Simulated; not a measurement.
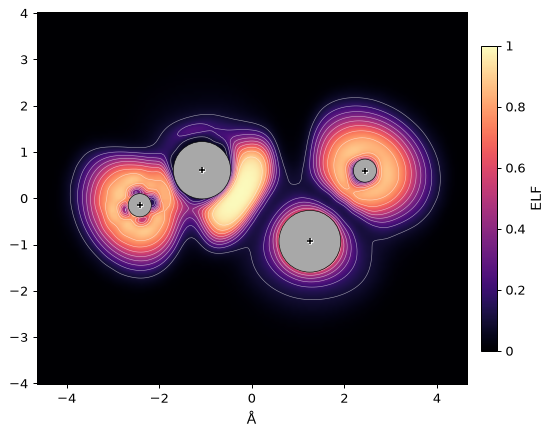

The ELF on a plane through atoms (crosses mark nuclei in the plane; grey discs cover the cores).

Computed with RKS PBE0-D4/def2-TZVPP.

Candidates:
A. F$_{6}$InP (SMILES F[P+](F)(F)[In-]([F])([F])[F])
B. Br$_{3}$HOTi (SMILES [OH][Ti]([Br])([Br])[Br])
C. C$_{2}$H$_{6}$CdClN (SMILES C[N](C)[Cd][Cl])

### Which system is this?

Candidate A: F$_{6}$InP on the plane of atoms F4, P2 and In5, which holds P, F and In. P–F (1.54 Å): the ELF peaks at about 0.85 in the valence shell of F, 0.7 Å from its nucleus, and is about 0.65 at the midpoint. In–F (1.94 Å): the ELF peaks at about 0.80 in the valence shell of F, 0.5 Å from its nucleus, and drops to about 0.15 between the two atoms.

Timing: 3 timed runs behind this (PBE0-D4/def2-TZVPP single point; inputs of 6 to 11 atoms) took 1.9 to 7 s of wall time each, on 4 threads of AMD EPYC 9R45 or Arm Neoverse V2. The hosts were shared, so the times are rough. The program was a development build.
